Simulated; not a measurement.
## The stack of 2H-MoSSe under blue phosphorene, shifted by a third of the diagonal between two gates

Aim: screening and gap of the neutral stack of 2H-MoSSe under blue phosphorene, shifted by a third of the diagonal between oppositely charged gates.

Calculated with an electronic-structure code; plane-wave DFT, LDA, built-in PAW, in the first sound run; inputs show where later runs differ.

**1. Set-up**

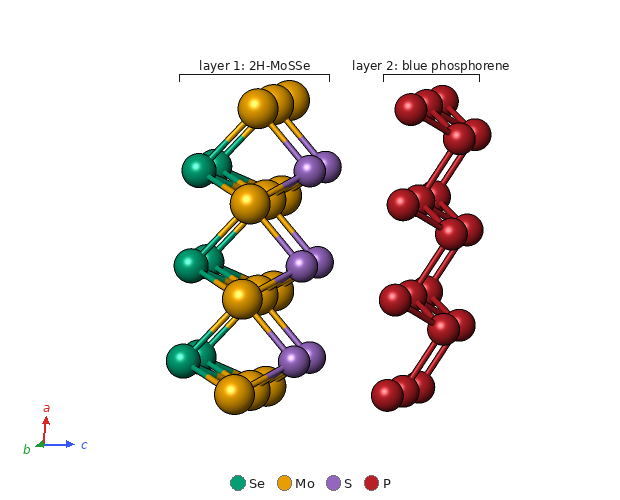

The starting structure, seen from the side, with the c axis across the page (selenium teal, molybdenum orange, sulfur purple, phosphorus red). 3×2×1 cells are drawn. Bonds to atoms that aren't drawn are left out. Some periodic images of atoms are drawn too.

The cell holds 5 atoms: 1 Se, 1 Mo, 1 S and 2 P. Its edges and angles: a = 3.265 Å, b = 3.265 Å, c = 46.433 Å, α = 90.0°, β = 90.0°, γ = 120.0°. Regions: layer 1: 2H-MoSSe, 3 atoms (1 Se, 1 Mo and 1 S); layer 2: blue phosphorene, 2 atoms (2 P). Vacuum lies along c.

**2. Relaxation**

The starting cell is a guess, so the in-plane lattice and the atoms are relaxed first, with the slab cut off from its images along the normal.

Contents of input.yaml:

```yaml
crystal:
  lattice:
    - [3.265, 0.0, 0.0]
    - [-1.6325, 2.8275729434, 0.0]
    - [0.0, 0.0, 46.4330713784]
  atoms:
    - { symbol: Se, position: [0.3333333333, 0.6666666667, 0.4167288406] }
    - { symbol: Mo, position: [0.0, 0.0, 0.4556757681] }
    - { symbol: S, position: [0.3333333333, 0.6666666667, 0.4898032954] }
    - { symbol: P, position: [0.0, 0.0, 0.5565660554] }
    - { symbol: P, position: [0.6666666667, 0.3333333333, 0.5832711594] }
  periodic: [true, true, false]
kpoints:
  mp_grid: { grid: [12, 12, 1] }
hamiltonian:
  xc: lda
scf:
  occupations: { method: fermi_dirac, width: 0.05 }
  convergence: { dr2_threshold: 1.0e-09 }
relax:
  f_tol: 0.004
  max_steps: 90
  cell: {}
output:
  write_potential: true
  write_density: true
  volumetric_format: npy
```

The run is started by

```console
> dft run input.yaml --threads 8 --pin off --max-ram 12288MiB --backend cpu --events-out ev --progress --plain --runs-dir out
```

Numbers of over 12 decimals in the logs are rounded to 6 here.

The log of the run:

```text
Warning: relax.cell: scf.convergence.dr2_threshold = 1e-9 eV is looser than the 1.59001814369e-10 eV advised for a relaxation that steers and ends on the stress (1e-10 eV for each atom of the cell: 5, times the square of relax.cell.stress_2d_tol = 0.05 N/m over 17.7 Å (the atoms' height at the walk's start and 5 Å past either face), 2.820e-2 GPa, over a crystal's default 0.05). What an SCF threshold leaves in a stress goes as its square root, and in the free energy as the threshold itself, and one threshold admits the most on a small cell: [figures from the program's tests cut] Set scf.convergence.dr2_threshold to 1.59001814369e-10 eV or tighter. [rest of the remark cut]
Engine: dft, aarch64-unknown-linux-gnu
Pseudopotentials: kind: paw
Pseudopotential: Se, paw, valence charge 16, recommended cutoff 420 eV (normal), Se.paw
Pseudopotential: Mo, paw, valence charge 14, recommended cutoff 420 eV (normal), Mo.paw
Pseudopotential: S, paw, valence charge 6, recommended cutoff 420 eV (normal), S.paw
Pseudopotential: P, paw, valence charge 5, recommended cutoff 420 eV (normal), P.paw
Functional definition: SPW92
  exchange = slater_x
  correlation = pw_c
Crystal: 5 atoms, lattice volume = 428.671 Å³
Basis set: ecut = 420 eV, 8531 PW (Γ)
Bands: 28, of which v1, the nominal top of the filled ones, is band 23 counted from 1 (22 counted from 0)
Symmetry: 6 space group operations
Space group: P3m1 (ITA 156), of the structure as read, at distance tolerance 7.5e-5 Å
k-points: 19 of 144 (time reversal used)
Non-local potential: Se, projectors of the file, l = 0: 2, l = 1: 2, l = 2: 3, l = 3: 1
Non-local potential: Mo, projectors of the file, l = 0: 3, l = 1: 2, l = 2: 2, l = 3: 1
Non-local potential: S, projectors of the file, l = 0: 2, l = 1: 2, l = 2: 2
Non-local potential: P, projectors of the file, l = 0: 2, l = 1: 2, l = 2: 2
PAW form: soft (Blöchl's): semilocal exchange-correlation on the pseudo side does not see the compensation charge
PAW frozen core: Se, regenerated for the run's functional, and the local potential with it (the file was generated under x = pbe(κ = 0.804, μ = 0.219515), c = pbe(β = 0.066725))
PAW frozen core: Mo, regenerated for the run's functional, and the local potential with it (the file was generated under x = pbe(κ = 0.804, μ = 0.219515), c = pbe(β = 0.066725))
PAW frozen core: S, regenerated for the run's functional, and the local potential with it (the file was generated under x = pbe(κ = 0.804, μ = 0.219515), c = pbe(β = 0.066725))
PAW frozen core: P, regenerated for the run's functional, and the local potential with it (the file was generated under x = pbe(κ = 0.804, μ = 0.219515), c = pbe(β = 0.066725))
PAW one-centre angular grid: Se, 590 points (default); XC on 64 Gauss nodes
PAW one-centre angular grid: Mo, 590 points (default); XC on 64 Gauss nodes
PAW one-centre angular grid: S, 110 points (default); XC on 64 Gauss nodes
PAW one-centre angular grid: P, 110 points (default); XC on 64 Gauss nodes
Initial density: superposition of atomic densities (neutral atoms: chi_scale 0, normalization atom), corrected by the library's trained network
Initial wavefunctions: pseudopotential atomic-orbital guess
Functional: x = slater, c = lda
SCF iter   1: F=—  HF=-12549.614037 eV  |F-HF|=—  |Δ(HF+E_count)|=         —  Δρ=4.17e-3  dr2=3.88e-1  ethr=1.77e-3  ⟨swp⟩=14.4  Hψ=4083  notcnv=0
preconditioner: auto → Resta (q_TF=auto, 1.881 Å⁻¹)  ε∞=2.5  [insulator: Δε(μ)=0.938 eV  Ē_g=7.665 eV  σ=0.050 eV  W_gap=1.00  n_scr=26 (ndim 8)  ℏωp=9.5 eV  f_vac=0.747  D(μ)=0.00/eV (n_scr^D=0)  ε∞_Penn≈2.5  vacuum switching on, ρ_ref=4.3e-3 e/Å³]
SCF iter   2: F=—  HF=-12549.691602 eV  |F-HF|=—  |Δ(HF+E_count)|=   7.76e-2  Δρ=5.41e-3  dr2=1.46e0  ethr=8.42e-4  ⟨swp⟩=4.1  Hψ=1083  notcnv=0  defer=1  recentre
SCF iter   3: F=—  HF=-12549.587438 eV  |F-HF|=—  |Δ(HF+E_count)|=   1.04e-1  Δρ=2.13e-3  dr2=3.04e-2  ethr=8.42e-4  ⟨swp⟩=3.5  Hψ=1203  notcnv=0  defer=1
SCF iter   4: F=—  HF=-12549.587188 eV  |F-HF|=—  |Δ(HF+E_count)|=   2.50e-4  Δρ=7.54e-4  dr2=8.62e-3  ethr=6.60e-5  ⟨swp⟩=2.6  Hψ=982  notcnv=0
SCF iter   5: F=—  HF=-12549.586425 eV  |F-HF|=—  |Δ(HF+E_count)|=   7.63e-4  Δρ=2.28e-4  dr2=5.96e-4  ethr=1.87e-5  ⟨swp⟩=3.3  Hψ=886  notcnv=0
SCF iter   6: F=—  HF=-12549.586332 eV  |F-HF|=—  |Δ(HF+E_count)|=   9.30e-5  Δρ=1.38e-4  dr2=1.38e-4  ethr=1.29e-6  ⟨swp⟩=3.2  Hψ=1001  notcnv=0
SCF iter   7: F=—  HF=-12549.586339 eV  |F-HF|=—  |Δ(HF+E_count)|=   6.83e-6  Δρ=9.74e-5  dr2=2.17e-4  ethr=3.01e-7  ⟨swp⟩=2.8  Hψ=1090  notcnv=0
SCF iter   8: F=—  HF=-12549.586311 eV  |F-HF|=—  |Δ(HF+E_count)|=   2.79e-5  Δρ=2.52e-5  dr2=6.26e-6  ethr=3.01e-7  ⟨swp⟩=2.8  Hψ=900  notcnv=0
SCF iter   9: F=—  HF=-12549.586312 eV  |F-HF|=—  |Δ(HF+E_count)|=   1.60e-6  Δρ=1.23e-5  dr2=9.24e-7  ethr=1.36e-8  ⟨swp⟩=3.0  Hψ=1187  notcnv=0
SCF iter  10: F=—  HF=-12549.586269 eV  |F-HF|=—  |Δ(HF+E_count)|=   4.30e-5  Δρ=6.61e-6  dr2=2.57e-7  ethr=2.01e-9  ⟨swp⟩=2.9  Hψ=1136  notcnv=0
SCF iter  11: F=—  HF=-12549.586269 eV  |F-HF|=—  |Δ(HF+E_count)|=   3.76e-7  Δρ=1.74e-6  dr2=4.92e-8  ethr=5.58e-10  ⟨swp⟩=2.9  Hψ=1145  notcnv=0
SCF iter  12: F=—  HF=-12549.586269 eV  |F-HF|=—  |Δ(HF+E_count)|=   3.11e-9  Δρ=4.31e-7  dr2=8.98e-10  ethr=2.17e-12  ⟨swp⟩=12.4  Hψ=5426  notcnv=0
SCF iter  13: F=-12549.586269 eV  HF=-12549.586269 eV  |F-HF|=2.56e-10  |Δ(HF+E_count)|=  1.27e-11  Δρ=1.30e-7  dr2=2.58e-10  ethr=1.95e-12  ⟨swp⟩=10.2  Hψ=3493  notcnv=0
SCF 1 converged in 13 iterations: F = -12549.586269 eV  dr2 = 2.58e-10
  greatest PAW one-centre occupation: 1.000 electrons in one spin orbital (limit 2), on the Se atom at site 0 (counted from 0), in its partial waves of l = 2
relax step   1: F+E_penalty+E_count = -12549.58626898 eV  Δ(F+E_penalty+E_count) = +0.000e0 eV  max|allowed force component| = 2.069e0 eV/Å  Δτ_max = 0.0000 Å  P = -8.499 N/m  Ω = 428.671 Å³  fix = [c, alpha, beta]  reactions: c -0.000 N/m  (13 SCF iters, accepted)
Crystal: 5 atoms, lattice volume = 420.730 Å³
Basis set: ecut = 420 eV, 8399 PW (Γ)
Initial density: handed on by an earlier stage of this run
Initial wavefunctions: those handed on with the density
iter 1 solved again at ethr=3.52e-4 eV; its pass at ethr=3.10e-3 eV (dr2=1.62e-1 eV) is discarded
SCF iter   1: F=—  HF=-12549.808280 eV  |F-HF|=—  |Δ(HF+E_count)|=         —  Δρ=4.98e-3  dr2=1.64e-1  ethr=3.52e-4  ⟨swp⟩=2.0  Hψ=4524  notcnv=0
[...]
SCF iter  11: F=—  HF=-12549.887290 eV  |F-HF|=—  |Δ(HF+E_count)|=   8.34e-9  Δρ=9.46e-7  dr2=1.37e-8  ethr=2.91e-10  ⟨swp⟩=3.3  Hψ=1149  notcnv=0  defer=2
SCF iter  12: F=—  HF=-12549.887290 eV  |F-HF|=—  |Δ(HF+E_count)|=  3.75e-10  Δρ=4.01e-7  dr2=1.63e-9  ethr=2.98e-11  ⟨swp⟩=3.7  Hψ=1150  notcnv=0  defer=2
SCF iter  13: F=—  HF=-12549.887290 eV  |F-HF|=—  |Δ(HF+E_count)|=  2.15e-10  Δρ=3.24e-7  dr2=1.70e-9  ethr=2.17e-12  ⟨swp⟩=12.3  Hψ=4220  notcnv=0
SCF iter  14: F=-12549.887290 eV  HF=-12549.887290 eV  |F-HF|=1.91e-10  |Δ(HF+E_count)|=  1.56e-10  Δρ=8.49e-8  dr2=1.28e-10  ethr=2.17e-12  ⟨swp⟩=8.5  Hψ=3639  notcnv=0
SCF 3 converged in 14 iterations: F = -12549.887290 eV  dr2 = 1.28e-10
relax step   3: F+E_penalty+E_count = -12549.88729026 eV  Δ(F+E_penalty+E_count) = -1.109e-1 eV  max|allowed force component| = 4.273e-1 eV/Å  Δτ_max = 0.1941 Å  P = -0.101 N/m  Ω = 409.759 Å³  energy of the carried Pulay correction = +8.683e-4 eV  fix = [c, alpha, beta]  reactions: c -0.000 N/m  (14 SCF iters, accepted)
[...]
relax step   4: F+E_penalty+E_count = -12549.89641194 eV  Δ(F+E_penalty+E_count) = -9.122e-3 eV  max|allowed force component| = 6.419e-2 eV/Å  Δτ_max = 0.0428 Å  P = -0.478 N/m  Ω = 412.825 Å³  energy of the carried Pulay correction = +7.249e-4 eV  fix = [c, alpha, beta]  reactions: c -0.000 N/m  (11 SCF iters, accepted)
[...]
relax step   5: F+E_penalty+E_count = -12549.89670916 eV  Δ(F+E_penalty+E_count) = -2.972e-4 eV  max|allowed force component| = 3.457e-2 eV/Å  Δτ_max = 0.0461 Å  P = +0.043 N/m  Ω = 412.085 Å³  energy of the carried Pulay correction = +7.594e-4 eV  fix = [c, alpha, beta]  reactions: c +0.000 N/m  (11 SCF iters, accepted)
[...]
relax step   6: F+E_penalty+E_count = -12549.89705612 eV  Δ(F+E_penalty+E_count) = -3.470e-4 eV  max|allowed force component| = 7.221e-3 eV/Å  Δτ_max = 0.0195 Å  P = -0.035 N/m  Ω = 411.964 Å³  energy of the carried Pulay correction = +7.651e-4 eV  fix = [c, alpha, beta]  reactions: c -0.000 N/m  (10 SCF iters, accepted)
[...]
relax step   7: F+E_penalty+E_count = -12549.89708472 eV  Δ(F+E_penalty+E_count) = -2.860e-5 eV  max|allowed force component| = 1.066e-3 eV/Å  Δτ_max = 0.0060 Å  P = -0.006 N/m  Ω = 411.841 Å³  energy of the carried Pulay correction = +7.708e-4 eV  fix = [c, alpha, beta]  reactions: c -0.000 N/m  (9 SCF iters, accepted)
Initial wavefunctions: pseudopotential atomic-orbital guess (no wavefunctions were taken with the density)
iter 1 solved again at ethr=1.47e-7 eV; its pass at ethr=3.10e-3 eV (dr2=6.77e-5 eV) is discarded
SCF iter   1: F=—  HF=-12549.896463 eV  |F-HF|=—  |Δ(HF+E_count)|=         —  Δρ=1.84e-5  dr2=1.47e-7  ethr=1.47e-7  ⟨swp⟩=6.6  Hψ=6945  notcnv=0
preconditioner: auto → Resta (q_TF=auto, 1.893 Å⁻¹)  ε∞=2.4  [insulator: Δε(μ)=0.921 eV  Ē_g=8.103 eV  σ=0.050 eV  W_gap=1.00  n_scr=26 (ndim 8)  ℏωp=9.7 eV  f_vac=0.754  D(μ)=0.00/eV (n_scr^D=0)  ε∞_Penn≈2.4  vacuum switching on, ρ_ref=4.8e-3 e/Å³]
SCF iter   2: F=—  HF=-12549.896418 eV  |F-HF|=—  |Δ(HF+E_count)|=   4.55e-5  Δρ=9.61e-6  dr2=4.85e-8  ethr=3.20e-10  ⟨swp⟩=4.2  Hψ=1554  notcnv=0
SCF iter   3: F=—  HF=-12549.896418 eV  |F-HF|=—  |Δ(HF+E_count)|=   6.85e-8  Δρ=2.61e-6  dr2=2.00e-8  ethr=1.05e-10  ⟨swp⟩=2.6  Hψ=927  notcnv=0
SCF iter   4: F=—  HF=-12549.896418 eV  |F-HF|=—  |Δ(HF+E_count)|=   6.29e-9  Δρ=1.51e-6  dr2=4.53e-8  ethr=4.34e-11  ⟨swp⟩=3.3  Hψ=1040  notcnv=0
SCF iter   5: F=—  HF=-12549.896418 eV  |F-HF|=—  |Δ(HF+E_count)|=   3.12e-9  Δρ=7.78e-7  dr2=8.63e-9  ethr=4.34e-11  ⟨swp⟩=2.1  Hψ=602  notcnv=0
SCF iter   6: F=-12549.896418 eV  HF=-12549.896418 eV  |F-HF|=1.35e-10  |Δ(HF+E_count)|=  6.51e-10  Δρ=1.75e-7  dr2=3.12e-10  ethr=2.17e-12  ⟨swp⟩=14.7  Hψ=5153  notcnv=0
SCF 8 converged in 6 iterations: F = -12549.896418 eV  dr2 = 3.12e-10
relax step   8: F+E_penalty+E_count = -12549.89641770 eV  Δ(F+E_penalty+E_count) = +6.670e-4 eV  max|allowed force component| = 8.520e-4 eV/Å  Δτ_max = 0.0000 Å  P = -0.015 N/m  Ω = 411.841 Å³  fix = [c, alpha, beta]  reactions: c -0.000 N/m  stress off target by 1.52e-2 N/m on what of the cell is left free  SCF on the basis re-selected at this cell (its energy is not comparable with the rows above)  (6 SCF iters)
basis re-selected at this cell: Δ(F+E_penalty+E_count) = +6.670e-4 eV, ΔP = -0.009 N/m vs the last step (what re-selecting the basis moved, of the pressure what is left beyond the Pulay correction that the steps carried, after the strain that the cell walked since its last selection, with what the two solves' SCF thresholds leave and, on support functions, any second-order correction that the steps lacked; it is no m [...]
WARN: The output density's exchange-correlation potential varies sharply where the density is thin. Do not read a vacuum level from v_tot or v_xc, or from such a field of the output density. On a cell that repeats whose density bears no net charge and no dipole along the vacuum's axis use v_es (v_loc + v_h of the components); under efield.dipole_correction with no amplitude use v_es + v_field, which holds any externa [...]
SCF converged after 6 iterations
Free energy (F): -12549.896418 eV
Harris-Foulkes:  -12549.896418 eV  (|F-HF|=1.35e-10)
Internal energy: -12549.896413 eV  (E = F + TS)
E sigma→0 (E₀):  -12549.896415 eV
Entropy (-TS):   -0.000005 eV (-0.001 meV/atom)
Fermi energy:    -4.709135 eV
--- Per-component energies (eV) ---
  E_band       = -1221.494199
  E_kinetic    = 812.413618
  E_local      = -193199.615822  (includes V_loc(G=0)·N_el)
  E_nonlocal   = -340.768233
  E_hartree    = 96000.592605
  E_xc         = -506.128933
  E_vxc        = -538.592968  (∫ρ·V_xc dr)
  E_paw        = -6565.358187  (= ΣΔE_a)
  E_vpaw       = 43.885693  (= ΣTr[D̂ρ^β])
  E_aug_tail   = -0.000579  (compensation charges beyond the density's cutoff)
  E_ewald      = 91245.891039
  E_core_change = 3.078079  (= ΣΔE_core)
  E_smearing   = -0.000005  (= −TS)
  E_closure    = 0.000000  (closes the sum)
  Σ components = -12549.896418   (vs F -12549.896418, Δ=0.00e0)
--- Forces (eV/Å), atoms counted from 1 ---
  atom   1  Se     0.00000000    -0.00000000    -0.00028027
  atom   2  Mo    -0.00000000    -0.00000000     0.00072627
  atom   3  S      0.00000000    -0.00000000    -0.00080019
  atom   4  P      0.00000000     0.00000000     0.00082864
  atom   5  P      0.00000000    -0.00000000    -0.00059138
  max |Σ_I F_I| component: 1.17e-4 eV/Å
--- 2D stress c σ (N/m, compression-positive) ---
       -0.015214       0.000000      -0.000000
       -0.000000      -0.015214      -0.000000
       -0.000000      -0.000000      -0.000000
  P = ½ c Tr σ = -0.0152 N/m
--- Band table (eV; the first three rows and the last of 19) ---
  k-point 0: bands = [... 19 lower, -6.7137, -5.9302, -5.9302, -5.1487, -2.9885, -2.9885, -2.5748, -2.5748, ... 1 higher]
  k-point 1: bands = [... 19 lower, -6.8666, -6.6512, -6.2066, -5.2357, -3.1473, -2.9555, -2.8945, -2.6398, ... 1 higher]
  k-point 2: bands = [... 19 lower, -7.1169, -6.7924, -6.5815, -5.5800, -3.6391, -3.1207, -3.1004, -2.8982, ... 1 higher]
  k-point 18: bands = [... 19 lower, -8.1239, -7.7950, -7.6641, -5.9223, -4.2280, -4.0552, -3.1769, -2.3419, ... 1 higher]
  the weakly bound empty levels are not read free of the cell's end (no_gap_told)
--- Relaxed structure (7 steps of the walk, 7 accepted, 1 SCFs on fresh bases) ---
  F+E_penalty+E_count = -12549.89641770 eV   max|allowed force component| = 8.520e-4 eV/Å   (the final SCF, on the basis selected at the relaxed cell)
  cell:  # Å, volume = 411.8410 Å³
    - [3.200264, 0, 0]
    - [-1.600132, 2.771510, 0]
    - [0, 0, 46.4330713784]
  atoms:
    - { symbol: Se, position: [0.333333, 0.666667, 0.421700] }
    - { symbol: Mo, position: [-1.0678687986793665e-17, -3.330669073907782e-17, 0.457938] }
    - { symbol: S, position: [0.333333, 0.666667, 0.490610] }
    - { symbol: P, position: [-2.219501548562832e-17, -3.330669073907781e-17, 0.552512] }
    - { symbol: P, position: [0.666667, 0.333333, 0.579286] }
```

Wall time 31 s (8 threads of Arm Neoverse V2, shared host); peak memory 1 GiB; 3.9 min of CPU time.

Step by step:

```csv
step,energy less that of the first step (eV),largest force component (eV/Å),volume (Å³)
1,0.0000,2.0694,428.67
2,-0.1901,1.7747,420.73
3,-0.3010,0.4273,409.76
4,-0.3101,0.0642,412.82
5,-0.3104,0.0346,412.09
6,-0.3108,0.0072,411.96
7,-0.3108,0.0011,411.84
8*,-0.3101,0.0009,411.84
```

Relaxation steps marked * repeat the geometry before them on a plane-wave basis chosen anew for their cell, so energy and pressure can jump there.

Forces are held to the 6 operations that the run works with; a distortion that breaks them can't arise in this run.

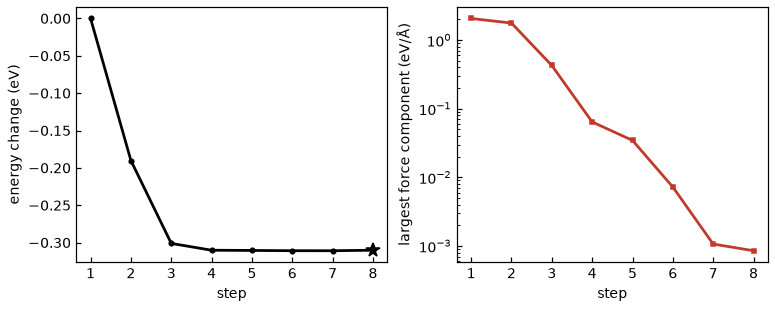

Energy and largest force along the relaxation. Stars mark steps on a basis chosen anew.

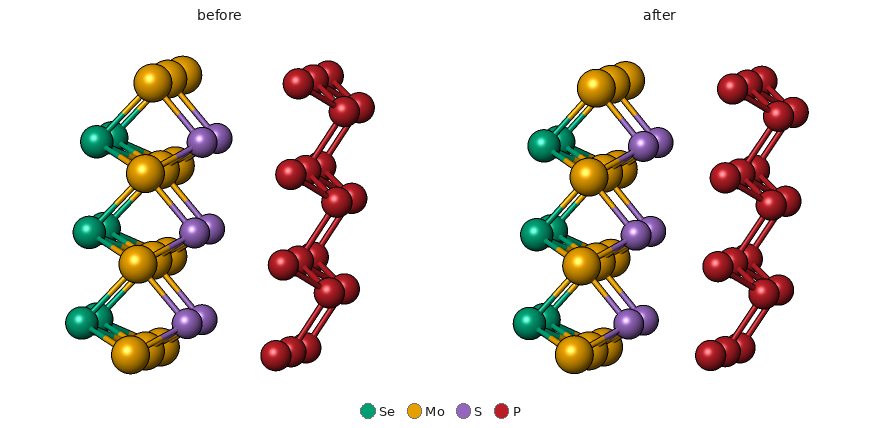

Before and after, at one scale. Bonds to atoms that aren't drawn are left out.

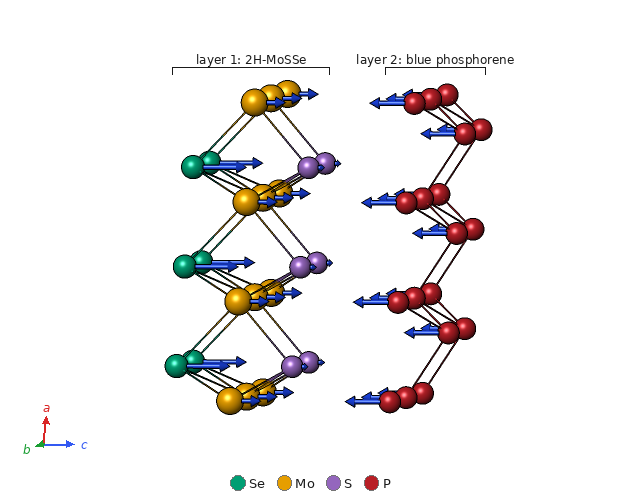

Displacements in the relaxation, exaggerated, measured against the changing cell; the longest in the cell stands for 0.23 Å. Bonds to atoms that aren't drawn are left out. 3×2×1 cells are drawn. Some periodic images of atoms are drawn too.

```csv
cell as run,before,after,change
a (Å),3.265,3.200,-2.0 %
b (Å),3.265,3.200,-2.0 %
```

The atoms that moved most (Å, along periodic axes as changes of fractional coordinates times the final cell, across vacuum about the mean position):

```csv
atom,dx,dy,dz,length
Se1,0.000,0.000,0.231,0.231
P4,0.000,0.000,-0.188,0.188
P5,0.000,0.000,-0.185,0.185
Mo2,0.000,0.000,0.105,0.105
S3,0.000,0.000,0.037,0.037
```

Final coordinates:

```xyz
5
Lattice="3.2003 0.0000 0.0000 -1.6001 2.7715 0.0000 0.0000 0.0000 46.4331" Properties=species:S:1:pos:R:3
Se    0.0000    1.8477   19.5808
Mo    0.0000    0.0000   21.2635
S     0.0000    1.8477   22.7805
P     0.0000    0.0000   25.6548
P     1.6001    0.9238   26.8980
```

The lattice constant a goes from 3.265 to 3.200 Å.

(Continued in part 2 of 3.)

[Logs are printed without paths, hosts, clocks, repeated set-up lines and the standing remarks that a program may print on its own settings, such as how far it seeks lower states.]

[Hosts, paths, dates, database ids (printed as entryN), source tags and the programs' standing remarks are cut or masked in the printed files.]

[Maps of the electrostatic potential energy from the program leave out the sawtooth potential of an applied field or a dipole correction, so their vacuum need not be flat; planar profiles and work functions include it.]
